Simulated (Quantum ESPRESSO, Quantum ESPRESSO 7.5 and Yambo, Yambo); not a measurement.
# Te2W (2H monolayer): G0W0 with Yambo, start to end

How does a plane-wave GW calculation on Te2W (2H monolayer) run from the first input to the gap?

Program: Quantum ESPRESSO 7.5 and Yambo 5.3.0. Level of theory: PBE and many-body steps on it, plane waves. Results are calculated unless marked as measured.

### Step 1. Set-up

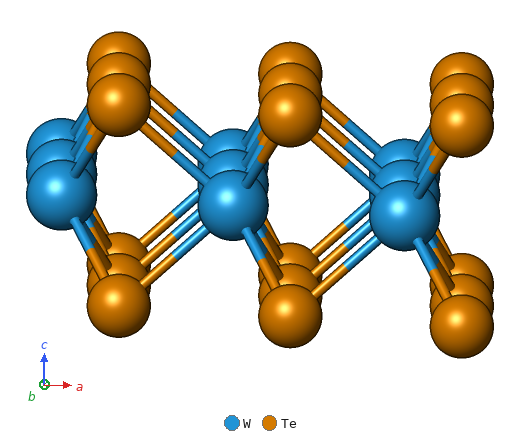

The starting structure, seen nearly edge on (tungsten blue, tellurium orange). 3×3×1 cells are drawn.

The cell holds 3 atoms: 1 W and 2 Te. Its edges and angles: a = 3.563 Å, b = 3.563 Å, c = 17.000 Å, α = 90.0°, β = 90.0°, γ = 120.0°. Vacuum lies along c.

The structure was relaxed with PBE. The runs that relaxed it are not among those shown. Spin-orbit coupling is left out unless a step names it.

### Step 2. Ground state

This step: Quantum ESPRESSO 7.5; DFT, PBE, plane waves, norm-conserving pseudopotentials.

The ground-state density comes first.

pw.in reads:

```
&control
  calculation = 'scf'
  prefix = 'x'
  outdir = 'o'
  pseudo_dir = 'pseudo'
/
&system
  ibrav = 0
  nat = 3
  ntyp = 2
  ecutwfc = 88.0
  nbnd = 36
  force_symmorphic = .true.
/
&electrons
  conv_thr = 1e-10
  electron_maxstep = 80
  mixing_beta = 0.5
/
ATOMIC_SPECIES
  W 183.84 W.upf
  Te 127.6 Te.upf
CELL_PARAMETERS angstrom
  3.5629589820 0.0000000000 0.0000000000
  -1.7814794910 3.0856129910 0.0000000000
  0.0000000000 0.0000000000 17.0000000000
ATOMIC_POSITIONS crystal
  W 0.3333333333 0.6666666667 0.5000000000
  Te 0.6666666667 0.3333333333 0.6068404157
  Te 0.6666666667 0.3333333333 0.3931595843
K_POINTS automatic
  12 12 1 0 0 0
```

Launch:

```
> OMP_NUM_THREADS=1 mpirun -n 8 pw.x -nk 8 -in pw.in > pw.out
```

Output:

```text
Program PWSCF v.7.5 starts

     This program is part of the open-source Quantum ESPRESSO suite
     for quantum simulation of materials; please cite
         "P. Giannozzi et al., J. Phys.:Condens. Matter 21 395502 (2009);
         "P. Giannozzi et al., J. Phys.:Condens. Matter 29 465901 (2017);
         "P. Giannozzi et al., J. Chem. Phys. 152 154105 (2020);
     in publications or presentations arising from this work. More details at
     Message from routine setup:
     using ibrav=0 with symmetry is DISCOURAGED, use correct ibrav instead

     G-vector sticks info

     bravais-lattice index     =            0
     lattice parameter (alat)  =       6.7330  a.u.
     unit-cell volume          =    1261.2402 (a.u.)^3
     number of atoms/cell      =            3
     number of atomic types    =            2
     number of electrons       =        62.00
     number of Kohn-Sham states=           36
     kinetic-energy cutoff     =      88.0000  Ry
     charge density cutoff     =     352.0000  Ry
     scf convergence threshold =      1.0E-10
     mixing beta               =       0.5000
     number of iterations used =            8  plain     mixing
     Exchange-correlation= PBE
                           (   1   4   3   4   0   0   0)

     celldm(1)=   6.733017  celldm(2)=   0.000000  celldm(3)=   0.000000
     celldm(4)=   0.000000  celldm(5)=   0.000000  celldm(6)=   0.000000

     crystal axes: (cart. coord. in units of alat)
               a(1) = (   1.000000   0.000000   0.000000 )
               a(2) = (  -0.500000   0.866025   0.000000 )
               a(3) = (   0.000000   0.000000   4.771315 )

     reciprocal axes: (cart. coord. in units 2 pi/alat)
               b(1) = (  1.000000  0.577350 -0.000000 )
               b(2) = (  0.000000  1.154701  0.000000 )
               b(3) = (  0.000000 -0.000000  0.209586 )
     Pseudo is Norm-conserving + core correction, Zval = 14.0
     Generated using ONCVPSP code by D. R. Hamann
     Using radial grid of 1396 points,  8 beta functions with:
     Pseudo is Norm-conserving + core correction, Zval = 24.0
     Generated using ONCVPSP code by D. R. Hamann
     Using radial grid of 1294 points,  8 beta functions with:
     W                14.00   183.84000     W ( 1.00)
     Te               24.00   127.60000     Te( 1.00)

     12 Sym. Ops. (no inversion) found

   Cartesian axes

     site n.     atom                  positions (alat units)
         1        W      tau(   1) = (  -0.0000000   0.5773503   2.3856576  )
         2        Te     tau(   2) = (   0.5000000   0.2886751   2.8954268  )
         3        Te     tau(   3) = (   0.5000000   0.2886751   1.8758883  )

     number of k points=    19
                       cart. coord. in units 2pi/alat
        k(    1) = (   0.0000000   0.0000000   0.0000000), wk =   0.0138889
        k(    2) = (   0.0000000   0.0962250   0.0000000), wk =   0.0833333
        k(    3) = (   0.0000000   0.1924501   0.0000000), wk =   0.0833333
        k(    4) = (   0.0000000   0.2886751   0.0000000), wk =   0.0833333
        k(    5) = (   0.0000000   0.3849002   0.0000000), wk =   0.0833333
        k(    6) = (   0.0000000   0.4811252   0.0000000), wk =   0.0833333
        k(    7) = (   0.0000000  -0.5773503   0.0000000), wk =   0.0416667
        k(    8) = (   0.0833333   0.1443376   0.0000000), wk =   0.0833333
        k(    9) = (   0.0833333   0.2405626   0.0000000), wk =   0.1666667
        k(   10) = (   0.0833333   0.3367877   0.0000000), wk =   0.1666667
     [... 7 further rows ...]
        k(   18) = (   0.2500000   0.5292377   0.0000000), wk =   0.1666667
        k(   19) = (   0.3333333   0.5773503   0.0000000), wk =   0.0277778

     Dense  grid:   140513 G-vectors     FFT dimensions: (  45,  45, 192)

     Initial potential from superposition of free atoms

     starting charge      61.9991, renormalised to      62.0000
     Starting wfcs are   36 randomized atomic wfcs

     per-process dynamical memory:   128.4 Mb

     Self-consistent Calculation

     iteration #  1     ecut=    88.00 Ry     beta= 0.50

     Threshold (ethr) on eigenvalues was too large:
     Diagonalizing with lowered threshold

     total energy              =   -1273.64513116 Ry
     estimated scf accuracy    <       0.14883742 Ry

     iteration #  2     ecut=    88.00 Ry     beta= 0.50

     total energy              =   -1273.62010913 Ry
     estimated scf accuracy    <       0.68015854 Ry

     iteration #  3     ecut=    88.00 Ry     beta= 0.50

     total energy              =   -1273.70665521 Ry
     estimated scf accuracy    <       0.00794430 Ry

     iteration #  4     ecut=    88.00 Ry     beta= 0.50

     total energy              =   -1273.70775125 Ry
     estimated scf accuracy    <       0.00069706 Ry

     iteration #  5     ecut=    88.00 Ry     beta= 0.50

     total energy              =   -1273.70782760 Ry
     estimated scf accuracy    <       0.00005530 Ry

     iteration #  6     ecut=    88.00 Ry     beta= 0.50

     total energy              =   -1273.70784116 Ry
     estimated scf accuracy    <       0.00001212 Ry

     iteration #  7     ecut=    88.00 Ry     beta= 0.50

     total energy              =   -1273.70784124 Ry
     estimated scf accuracy    <       0.00000165 Ry

     iteration #  8     ecut=    88.00 Ry     beta= 0.50

     total energy              =   -1273.70784204 Ry
     estimated scf accuracy    <       0.00000112 Ry

     iteration #  9     ecut=    88.00 Ry     beta= 0.50

     total energy              =   -1273.70784200 Ry
     estimated scf accuracy    <       0.00000021 Ry

     iteration # 10     ecut=    88.00 Ry     beta= 0.50

     total energy              =   -1273.70784207 Ry
     estimated scf accuracy    <          9.3E-09 Ry

     iteration # 11     ecut=    88.00 Ry     beta= 0.50

     total energy              =   -1273.70784207 Ry
     estimated scf accuracy    <          2.9E-09 Ry

     iteration # 12     ecut=    88.00 Ry     beta= 0.50

     End of self-consistent calculation

          k = 0.0000 0.0000 0.0000 ( 17489 PWs)   bands (ev):

  -156.3903-156.3903-106.4367-106.4367-106.4367-106.4367-106.3753-106.3752
   -71.1036 -35.2961 -35.2798 -35.2798 -33.7277 -33.7277 -33.7178 -33.7178
   -33.6720 -33.6720 -33.6625 -33.6611 -33.6611 -33.6542 -10.0601  -8.9126
    -2.6461   0.9332   1.0960   1.0960   1.9929   1.9929   2.3959   5.9141
     5.9141   6.1736   6.1736   6.7380

          k = 0.0000 0.0962 0.0000 ( 17521 PWs)   bands (ev):

  -156.3903-156.3903-106.4367-106.4367-106.4367-106.4367-106.3753-106.3752
   -71.1034 -35.2971 -35.2852 -35.2815 -33.7267 -33.7266 -33.7186 -33.7174
   -33.6723 -33.6711 -33.6637 -33.6605 -33.6601 -33.6534  -9.9614  -8.8484
    -2.5318   0.7857   0.8303   1.1765   1.8492   2.0008   2.3850   5.5702
     5.6083   5.9792   6.0310   6.9705

          k = 0.0000 0.1925 0.0000 ( 17517 PWs)   bands (ev):

  -156.3903-156.3903-106.4368-106.4368-106.4367-106.4367-106.3753-106.3752
   -71.1029 -35.3000 -35.2999 -35.2861 -33.7238 -33.7236 -33.7201 -33.7152
   -33.6725 -33.6681 -33.6666 -33.6592 -33.6574 -33.6517  -9.6743  -8.6624
    -2.2069   0.1418   0.4074   1.4022   1.5034   1.8398   2.2878   4.8490
     5.1763   5.5393   6.2883   7.2937

          k = 0.0000 0.2887 0.0000 ( 17561 PWs)   bands (ev):

     [... further k-points ...]

     highest occupied, lowest unoccupied level (ev):     2.9054    3.9582

!    total energy              =   -1273.70784207 Ry
     estimated scf accuracy    <          1.5E-11 Ry

     The total energy is the sum of the following terms:
     one-electron contribution =   -3679.01125931 Ry
     hartree contribution      =    1800.59578329 Ry
     xc contribution           =    -177.81916536 Ry
     ewald contribution        =     782.52679932 Ry

     convergence has been achieved in  12 iterations

     XML data file, charge density, pseudopotentials, collected wavefunctions

=------------------------------------------------------------------------------=
   JOB DONE.
=------------------------------------------------------------------------------=
```

It took 55 s on 8 MPI ranks of Arm Neoverse V1, shared host; peak memory 1.6 GiB.

This step gave:

```yaml
total_energy: -17329.6780 eV
gap: 1.053 eV
k_of_the_valence_top: 0.3333, 0.3333, 0
k_of_the_conduction_bottom: 0.3333, 0.3333, 0
least_direct_gap: 1.053 eV
```

The gap is direct, at (0.333, 0.333, 0.000).

### Step 3. Bands along the symmetry lines

Levels along a band path, at the cheap level, show where the edges lie and whether the meshes to come will hold them.

pw.in reads:

```
&control
  calculation = 'bands'
  prefix = 'x'
  outdir = 'o'
  pseudo_dir = 'pseudo'
/
&system
  ibrav = 0
  nat = 3
  ntyp = 2
  ecutwfc = 88.0
  nbnd = 37
  force_symmorphic = .true.
/
&electrons
  conv_thr = 1e-9
  electron_maxstep = 80
  diago_full_acc = .true.
  diago_thr_init = 5e-6
/
ATOMIC_SPECIES
  W 183.84 W.upf
  Te 127.6 Te.upf
CELL_PARAMETERS angstrom
  3.5629589820 0.0000000000 0.0000000000
  -1.7814794910 3.0856129910 0.0000000000
  0.0000000000 0.0000000000 17.0000000000
ATOMIC_POSITIONS crystal
  W 0.3333333333 0.6666666667 0.5000000000
  Te 0.6666666667 0.3333333333 0.6068404157
  Te 0.6666666667 0.3333333333 0.3931595843
K_POINTS crystal
  25
  0.00000000 0.00000000 0.00000000 1
  0.06250000 0.00000000 0.00000000 1
  0.12500000 0.00000000 0.00000000 1
  0.18750000 0.00000000 0.00000000 1
  0.25000000 0.00000000 0.00000000 1
  0.31250000 0.00000000 0.00000000 1
  0.37500000 0.00000000 0.00000000 1
  0.43750000 0.00000000 0.00000000 1
  0.50000000 0.00000000 0.00000000 1
  0.47916667 0.04166667 0.00000000 1
  0.45833333 0.08333333 0.00000000 1
  0.43750000 0.12500000 0.00000000 1
  0.41666666 0.16666666 0.00000000 1
  0.39583333 0.20833333 0.00000000 1
  0.37500000 0.25000000 0.00000000 1
  0.35416666 0.29166666 0.00000000 1
  0.33333333 0.33333333 0.00000000 1
  0.29166666 0.29166666 0.00000000 1
  0.25000000 0.25000000 0.00000000 1
  0.20833333 0.20833333 0.00000000 1
  0.16666666 0.16666666 0.00000000 1
  0.12500000 0.12500000 0.00000000 1
  0.08333333 0.08333333 0.00000000 1
  0.04166667 0.04166667 0.00000000 1
  0.00000000 0.00000000 0.00000000 1
```

Output:

```text
[banner, memory and clock lines left out]
Program PWSCF v.7.5 starts

     Atomic positions and unit cell read from directory:
     o/x.save/

     Message from routine setup:
     using ibrav=0 with symmetry is DISCOURAGED, use correct ibrav instead

     G-vector sticks info

     bravais-lattice index     =            0
     lattice parameter (alat)  =       6.7330  a.u.
     unit-cell volume          =    1261.2402 (a.u.)^3
     number of atoms/cell      =            3
     number of atomic types    =            2
     number of electrons       =        62.00
     number of Kohn-Sham states=           37
     kinetic-energy cutoff     =      88.0000  Ry
     charge density cutoff     =     352.0000  Ry
     Exchange-correlation= PBE
                           (   1   4   3   4   0   0   0)

     celldm(1)=   6.733017  celldm(2)=   0.000000  celldm(3)=   0.000000
     celldm(4)=   0.000000  celldm(5)=   0.000000  celldm(6)=   0.000000

     crystal axes: (cart. coord. in units of alat)
               a(1) = (   1.000000   0.000000   0.000000 )
               a(2) = (  -0.500000   0.866025   0.000000 )
               a(3) = (   0.000000   0.000000   4.771315 )

     reciprocal axes: (cart. coord. in units 2 pi/alat)
               b(1) = (  1.000000  0.577350 -0.000000 )
               b(2) = (  0.000000  1.154701  0.000000 )
               b(3) = (  0.000000 -0.000000  0.209586 )
     Pseudo is Norm-conserving + core correction, Zval = 14.0
     Generated using ONCVPSP code by D. R. Hamann
     Using radial grid of 1396 points,  8 beta functions with:
     Pseudo is Norm-conserving + core correction, Zval = 24.0
     Generated using ONCVPSP code by D. R. Hamann
     Using radial grid of 1294 points,  8 beta functions with:
     W                14.00   183.84000     W ( 1.00)
     Te               24.00   127.60000     Te( 1.00)

     12 Sym. Ops. (no inversion) found

   Cartesian axes

     site n.     atom                  positions (alat units)
         1        W      tau(   1) = (  -0.0000000   0.5773503   2.3856576  )
         2        Te     tau(   2) = (   0.5000000   0.2886751   2.8954268  )
         3        Te     tau(   3) = (   0.5000000   0.2886751   1.8758883  )

     number of k points=    25
                       cart. coord. in units 2pi/alat
        k(    1) = (   0.0000000   0.0000000   0.0000000), wk =   0.0800000
        k(    2) = (   0.0625000   0.0360844   0.0000000), wk =   0.0800000
        k(    3) = (   0.1250000   0.0721688   0.0000000), wk =   0.0800000
[...]
[... 13 further rows ...]
        k(   24) = (   0.0416667   0.0721688   0.0000000), wk =   0.0800000
        k(   25) = (   0.0000000   0.0000000   0.0000000), wk =   0.0800000

     Dense  grid:   140513 G-vectors     FFT dimensions: (  45,  45, 192)

     The potential is recalculated from file :
     o/x.save/charge-density

     Starting wfcs are   36 randomized atomic wfcs +    1 random wfcs

     Band Structure Calculation

     End of band structure calculation

          k = 0.0000 0.0000 0.0000 ( 17489 PWs)   bands (ev):

  -156.3903-156.3903-106.4367-106.4367-106.4367-106.4367-106.3753-106.3753
   -71.1036 -35.2961 -35.2798 -35.2798 -33.7277 -33.7277 -33.7178 -33.7178
   -33.6720 -33.6720 -33.6625 -33.6611 -33.6611 -33.6542 -10.0601  -8.9126
    -2.6461   0.9332   1.0960   1.0960   1.9929   1.9929   2.3959   5.9141
     5.9141   6.1736   6.1736   6.7379   7.3549

          k = 0.0625 0.0361 0.0000 ( 17517 PWs)   bands (ev):

  -156.3903-156.3903-106.4367-106.4367-106.4367-106.4367-106.3753-106.3753
[...]
5.8075   5.9823   6.0604   6.8981   7.4240

          k = 0.1250 0.0722 0.0000 ( 17521 PWs)   bands (ev):

  -156.3903-156.3903-106.4368-106.4368-106.4367-106.4367-106.3753-106.3752
[...]
5.3240   5.7740   6.1527   7.1224   7.6201

[...]
k = 0.0417 0.0722 0.0000 ( 17518 PWs)   bands (ev):

  -156.3903-156.3903-106.4367-106.4367-106.4367-106.4367-106.3753-106.3753
[...]
5.7217   6.0044   6.0171   6.9331   7.4466

          k = 0.0000 0.0000 0.0000 ( 17489 PWs)   bands (ev):

  -156.3903-156.3903-106.4367-106.4367-106.4367-106.4367-106.3753-106.3753
[...]
-33.6720 -33.6720 -33.6625 -33.6611 -33.6611 -33.6542 -10.0601  -8.9126
    -2.6461   0.9332   1.0960   1.0960   1.9929   1.9929   2.3959   5.9141
     5.9141   6.1736   6.1736   6.7379   7.3549

     XML data file, pseudopotentials, collected wavefunctions
```

The job ended after 16 s (8 MPI ranks; peak memory 1.3 GiB).

Numbers from this step:

```yaml
gap: 1.053 eV
k_of_the_valence_top: 0.3333, 0.3333, 0
k_of_the_conduction_bottom: 0.3333, 0.3333, 0
least_direct_gap: 1.053 eV
```

The gap is 1.053 eV, as in the run before at this level.

The electronic bands at the labelled points (eV, zero at the top of the highest filled band):

```
point  band 28  band 29  band 30  band 31  band 32  band 33  band 34  band 35
    Γ    -1.81    -0.91    -0.91    -0.51     3.01     3.01     3.27     3.27
    M    -2.44    -1.81    -0.97    -0.56     1.70     2.02     2.88     3.39
    K    -3.20    -3.17    -1.90     0.00     1.05     2.07     2.79     4.20
    Γ    -1.81    -0.91    -0.91    -0.51     3.01     3.01     3.27     3.27
```

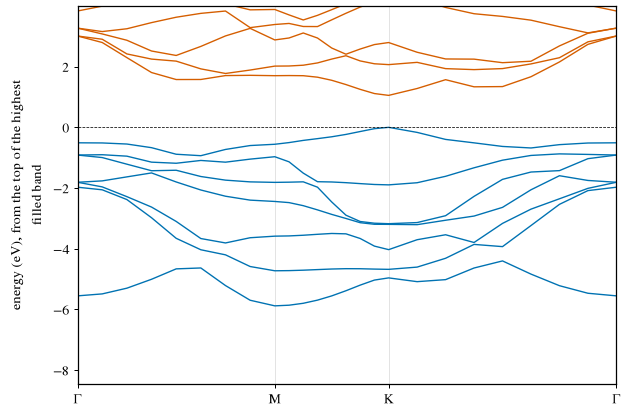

Electronic bands along the path; lines of filled and empty bands in two colours.

(Part 1 of 3 ends here.)

[Paths, hosts, dates, memory and timing lines, banners, echoed tables and standing remarks are left out of the program output.]

[Logs are printed without paths, hosts, clocks, repeated set-up lines and the standing remarks that a program may print on its own settings, such as how far it seeks lower states.]

[Runs of the session that timed out or met a known fault of the program may be left out.]

[Hosts, paths, dates, database ids (printed as entryN), source tags and the programs' standing remarks are cut or masked in the printed files.]
